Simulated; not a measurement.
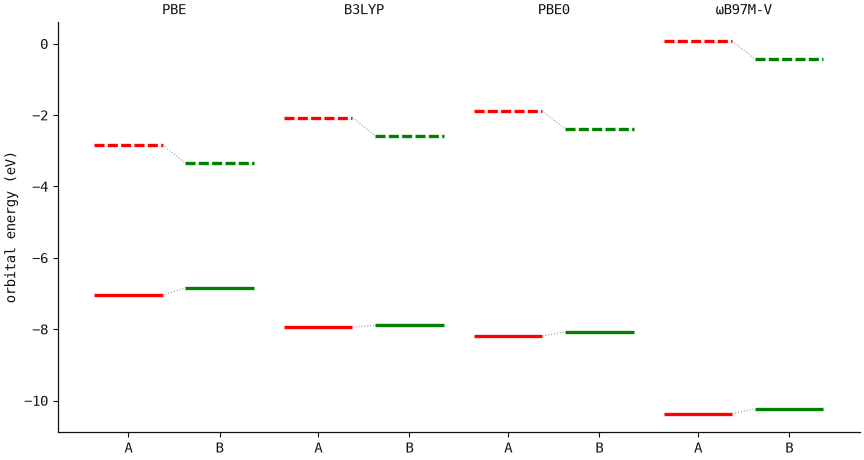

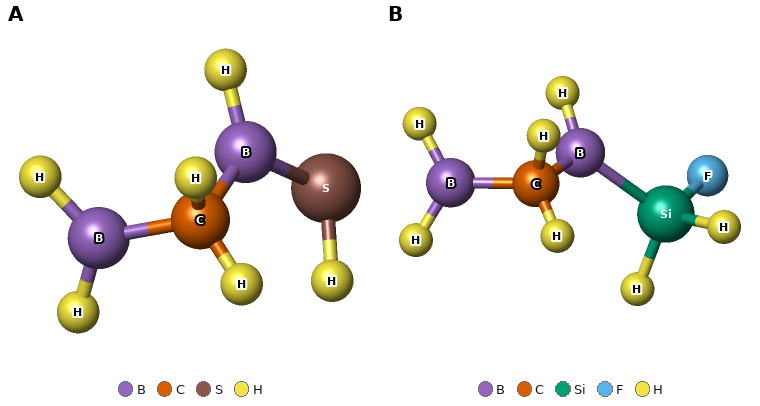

One change: A, CH₆B₂S (SMILES BCBS), becomes B, CH₇B₂FSi (SMILES BCB[SiH2]F). SH on B is replaced by SiH₂F (bound through Si). HOMO (solid) and LUMO (dashed) computed in def2-TZVPP at PBE0-D4/def2-TZVP geometries, both minima by their frequencies, gas phase. Empty levels above zero depend strongly on the basis.

Q: What does the change do to HOMO and LUMO?

A: PBE: the HOMO rises by 0.22 eV, the LUMO falls by 0.51 eV, and the separation goes from 4.22 to 3.49 eV. B3LYP: the HOMO rises by 0.05 eV, the LUMO falls by 0.50 eV, and the separation goes from 5.87 to 5.31 eV. PBE0: the HOMO rises by 0.12 eV, the LUMO falls by 0.50 eV, and the separation goes from 6.31 to 5.68 eV. ωB97M-V: the HOMO rises by 0.14 eV, the LUMO falls by 0.51 eV, and the separation goes from 10.44 to 9.79 eV.

Q: Do the functionals agree on the effect?

A: They agree on the direction for both levels; the HOMO shift lies between 0.05 and 0.22 eV and the LUMO shift between −0.51 and −0.50 eV, while the separations themselves differ by up to 6.3 eV between functionals.

Known limits of this run: one conformer of each flexible molecule.
